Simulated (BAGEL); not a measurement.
# UHF/6-31G(d) (density fitting with qzvpp-jkfit, spherical functions) run of C2H6Si2 (SMILES C=C[Si][SiH3])

What is the electronic atomisation energy of C2H6Si2 at UHF/6-31G* (density fitting with qzvpp-jkfit, spherical functions)? 

The calculation is run with BAGEL 1.2.2.

11 further runs of the same task are left out: 11 set aside as unsound or not needed.

### 1 The system as given

C2H6Si2: 10 atoms, total charge 0, spin state triplet. SMILES: `C=C[Si][SiH3]`. The shape is that of a GFN2-xTB optimisation.

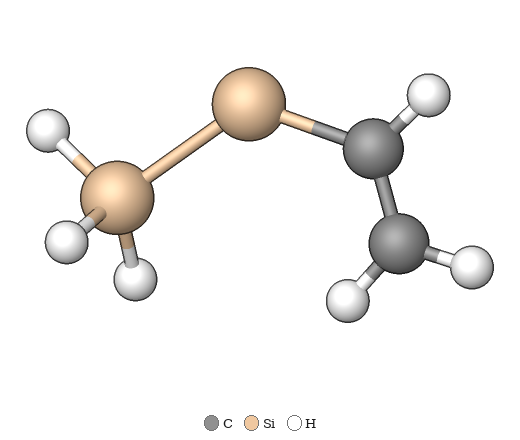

The structure, seen from a chosen angle (carbon grey, silicon light orange, hydrogen white).

### 2 A single-point energy at UHF/6-31G(d) (density fitting with qzvpp-jkfit, spherical functions)

Input file job.json:

```json
{ "bagel" : [

{
  "title" : "molecule",
  "basis" : "6-31gs.json",
  "df_basis" : "qzvpp-jkfit",
  "angstrom" : "true",
  "geometry" : [
    { "atom" : "C", "xyz" : [   -0.480580,    1.173710,   -1.536960 ] },
    { "atom" : "C", "xyz" : [    0.789720,    0.811770,   -1.296000 ] },
    { "atom" : "Si", "xyz" : [    1.304440,   -0.261300,    0.130290 ] },
    { "atom" : "Si", "xyz" : [   -0.063370,   -1.202460,    1.687760 ] },
    { "atom" : "H", "xyz" : [   -0.749190,    1.804830,   -2.368200 ] },
    { "atom" : "H", "xyz" : [   -1.294260,    0.849010,   -0.908250 ] },
    { "atom" : "H", "xyz" : [    1.556590,    1.175980,   -1.970720 ] },
    { "atom" : "H", "xyz" : [   -0.754460,   -2.416790,    1.224210 ] },
    { "atom" : "H", "xyz" : [    0.813870,   -1.589550,    2.799410 ] },
    { "atom" : "H", "xyz" : [   -1.122760,   -0.345190,    2.238470 ] }
  ]
},
{ "title" : "uhf", "nopen" : 2 },
{ "title" : "print", "file" : "orbitals.molden", "orbitals" : "true" }

]}
```

The basis set 6-31G* is read from a file made from the Basis Set Exchange's data (not shown).

Run with:

```bash
$ BAGEL_NUM_THREADS=1 BAGEL job.json > job.out
```

What it wrote:

```text
* using 1 threads per process

  ===============================================================
  ===============================================================

  *** Geometry ***

  { "atom" : "C", "xyz" : [     -0.908165,      2.217990,     -2.904433 ] },
  { "atom" : "C", "xyz" : [      1.492355,      1.534023,     -2.449085 ] },
  { "atom" : "Si", "xyz" : [      2.465034,     -0.493785,      0.246212 ] },
  { "atom" : "Si", "xyz" : [     -0.119752,     -2.272320,      3.189404 ] },
  { "atom" : "H", "xyz" : [     -1.415764,      3.410634,     -4.475249 ] },
  { "atom" : "H", "xyz" : [     -2.445797,      1.604396,     -1.716344 ] },
  { "atom" : "H", "xyz" : [      2.941529,      2.222280,     -3.724121 ] },
  { "atom" : "H", "xyz" : [     -1.425723,     -4.567071,      2.313422 ] },
  { "atom" : "H", "xyz" : [      1.537991,     -3.003814,      5.290118 ] },
  { "atom" : "H", "xyz" : [     -2.121709,     -0.652315,      4.230095 ] },

  Number of auxiliary basis functions:      514

  Since a DF basis is specified, we compute 2- and 3-index integrals:
    o Being stored without compression. Storage requirement is 0.024 GB

  Number of basis functions:       76
  Number of electrons      :       46

    * METHOD: MOLECULE                             0.29

  *** Open-shell HF ***

  === Nuclear Repulsion ===
   176.9512131756

      * DIIS with orbital gradients will be used.

  === UHF iteration (6-31gs.json) ===
      0       -656.75617431          0.03109486           0.14
      1       -656.89824030          0.01950226           0.13
      2       -656.94593962          0.00987198           0.14
      3       -656.96211100          0.00182851           0.14
      4       -656.96629637          0.00063704           0.14
      5       -656.96732172          0.00025779           0.14
      6       -656.96773349          0.00015381           0.14
      7       -656.96796027          0.00012955           0.14
      8       -656.96820260          0.00010479           0.14
      9       -656.96858629          0.00004776           0.14
     10       -656.96864081          0.00002040           0.14
     11       -656.96864861          0.00001021           0.14
     12       -656.96865168          0.00000532           0.14
     13       -656.96865218          0.00000160           0.14
     14       -656.96865217          0.00000076           0.14
     15       -656.96865219          0.00000041           0.15
     16       -656.96865219          0.00000021           0.15
     17       -656.96865219          0.00000006           0.14
     18       -656.96865219          0.00000003           0.14
     19       -656.96865219          0.00000001           0.14
     20       -656.96865219          0.00000001           0.14
    * SCF iteration converged.

    * S^2 (UHF) is 2.1921

    * Permanent dipole moment:
           (    0.074263,    -0.182488,     0.242443) a.u.

    * METHOD: UHF                                  3.13

    * METHOD: PRINT                                0.02

  ===============================================================
```

Run time: 3.6 s. Hardware: 1 thread of Arm Neoverse V1, shared host; peak memory 0.12 GiB.

### 3 The C atom

Input file input.json:

```json
{ "bagel" : [

{
  "title" : "molecule",
  "basis" : "6-31gs.json",
  "df_basis" : "qzvpp-jkfit",
  "angstrom" : "true",
  "geometry" : [
    { "atom" : "C", "xyz" : [    0.000000,    0.000000,    0.000000 ] }
  ]
},
{ "title" : "uhf", "nopen" : 2 },
{ "title" : "print", "file" : "orbitals.molden", "orbitals" : "true" }

]}
```

The basis set 6-31G* is read from a file made from the Basis Set Exchange's data (not shown).

Run with:

```bash
$ BAGEL_NUM_THREADS=1 BAGEL input.json > input.out
```

What it wrote:

```text
* using 1 threads per process

  ===============================================================
  ===============================================================

  *** Geometry ***

  { "atom" : "C", "xyz" : [      0.000000,      0.000000,      0.000000 ] },

  Number of auxiliary basis functions:       75

  Since a DF basis is specified, we compute 2- and 3-index integrals:
    o Being stored without compression. Storage requirement is 0.000 GB

  Number of basis functions:       14
  Number of electrons      :        6

    * METHOD: MOLECULE                             0.01

  *** Open-shell HF ***

  === Nuclear Repulsion ===
     0.0000000000

      * DIIS with orbital gradients will be used.

  === UHF iteration (6-31gs.json) ===
      0        -37.66117580          0.01874557           0.00
      1        -37.67797810          0.00625814           0.00
      2        -37.68011489          0.00248107           0.00
      3        -37.68056677          0.00007728           0.00
      4        -37.68057114          0.00001903           0.00
      5        -37.68057148          0.00000256           0.00
      6        -37.68057148          0.00000067           0.00
      7        -37.68057148          0.00000000           0.00
    * SCF iteration converged.

    * S^2 (UHF) is 2.0047

    * Permanent dipole moment:
           (   -0.000000,    -0.000000,    -0.000000) a.u.

    * METHOD: UHF                                  0.02

    * METHOD: PRINT                                0.00

  ===============================================================
```

It took 0.16 s on 1 thread of Arm Neoverse V1, shared host.

### 4 The H atom at the same level

Input file job.json:

```json
{ "bagel" : [

{
  "title" : "molecule",
  "basis" : "6-31gs.json",
  "df_basis" : "qzvpp-jkfit",
  "angstrom" : true,
  "geometry" : [
    { "atom" : "H", "xyz" : [    0.000000,    0.000000,    0.000000 ] }
  ]
},
{ "title" : "uhf", "nopen" : 1 },
{ "title" : "print", "file" : "orbitals.molden", "orbitals" : true }

]}
```

The basis set 6-31G* is read from a file made from the Basis Set Exchange's data (not shown).

Run with:

```bash
$ BAGEL_NUM_THREADS=1 BAGEL job.json > job.out
```

What it wrote:

```text
* using 1 threads per process

  ===============================================================
  ===============================================================

  *** Geometry ***

  { "atom" : "H", "xyz" : [      0.000000,      0.000000,      0.000000 ] },

  Number of auxiliary basis functions:       18

  Since a DF basis is specified, we compute 2- and 3-index integrals:
    o Being stored without compression. Storage requirement is 0.000 GB

  Number of basis functions:        2
  Number of electrons      :        1

    * METHOD: MOLECULE                             0.01

  *** Open-shell HF ***

  === Nuclear Repulsion ===
     0.0000000000

      * DIIS with orbital gradients will be used.

  === UHF iteration (6-31gs.json) ===
      0         -0.49072816          0.08996690           0.00
      1         -0.49744587          0.02923745           0.00
      2         -0.49815036          0.00947238           0.00
      3         -0.49823291          0.00000000           0.00
    * SCF iteration converged.

    * S^2 (UHF) is 0.7500

    * Permanent dipole moment:
           (    0.000000,     0.000000,     0.000000) a.u.

    * METHOD: UHF                                  0.01

    * METHOD: PRINT                                0.00

  ===============================================================
```

Wall time 0.14 s (1 thread of Arm Neoverse V1, shared host).

### 5 The Si atom at the same level

Input file calc.json:

```json
{ "bagel" : [

{
  "title" : "molecule",
  "basis" : "6-31gs.json",
  "df_basis" : "qzvpp-jkfit",
  "angstrom" : true,
  "geometry" : [
    { "atom" : "Si", "xyz" : [    0.000000,    0.000000,    0.000000 ] }
  ]
},
{ "title" : "uhf", "nopen" : 2 },
{ "title" : "print", "file" : "orbitals.molden", "orbitals" : true }

]}
```

The basis set 6-31G* is read from a file made from the Basis Set Exchange's data (not shown).

Run with:

```bash
$ BAGEL_NUM_THREADS=1 BAGEL calc.json > calc.out
```

What it wrote:

```text
* using 1 threads per process

  ===============================================================
  ===============================================================

  *** Geometry ***

  { "atom" : "Si", "xyz" : [      0.000000,      0.000000,      0.000000 ] },

  Number of auxiliary basis functions:      128

  Since a DF basis is specified, we compute 2- and 3-index integrals:
    o Being stored without compression. Storage requirement is 0.000 GB

  Number of basis functions:       18
  Number of electrons      :       14

    * METHOD: MOLECULE                             0.02

  *** Open-shell HF ***

  === Nuclear Repulsion ===
     0.0000000000

      * DIIS with orbital gradients will be used.

  === UHF iteration (6-31gs.json) ===
      0       -288.81512241          0.00881334           0.00
      1       -288.82896535          0.00306527           0.00
      2       -288.83063986          0.00115585           0.00
      3       -288.83100569          0.00013738           0.00
      4       -288.83101672          0.00001394           0.00
      5       -288.83101720          0.00000272           0.00
      6       -288.83101724          0.00000033           0.00
      7       -288.83101724          0.00000005           0.00
      8       -288.83101724          0.00000000           0.00
    * SCF iteration converged.

    * S^2 (UHF) is 2.0060

    * Permanent dipole moment:
           (   -0.000000,     0.000000,    -0.000000) a.u.

    * METHOD: UHF                                  0.03

    * METHOD: PRINT                                0.00

  ===============================================================
```

It took 0.18 s on 1 thread of Arm Neoverse V1, shared host.

### 6 Summary of results

Level: UHF/6-31G* (density fitting with qzvpp-jkfit, spherical functions).

```
                     quantity          value
       molecule: total energy  -656.96865 Eh
      molecule: dipole moment         0.79 D
               molecule: ⟨S²⟩          2.192
         C atom: total energy   -37.68057 Eh
        C atom: dipole moment         0.00 D
                 C atom: ⟨S²⟩          2.005
         H atom: total energy    -0.49823 Eh
        H atom: dipole moment         0.00 D
                 H atom: ⟨S²⟩          0.750
        Si atom: total energy  -288.83102 Eh
       Si atom: dipole moment         0.00 D
                Si atom: ⟨S²⟩          2.006
electronic atomisation energy      26.016 eV
```

In words: Taking the molecule apart into free atoms costs 26.02 eV (600 kcal/mol), before zero-point energy and without spin-orbit coupling. Hartree–Fock lacks the correlation of the bonding pairs, which as a rule makes this value much too low; in minimal bases other errors can mask that. ⟨S²⟩ (molecule) is 2.19 where a pure triplet has 2.00: the reference is spin-contaminated.
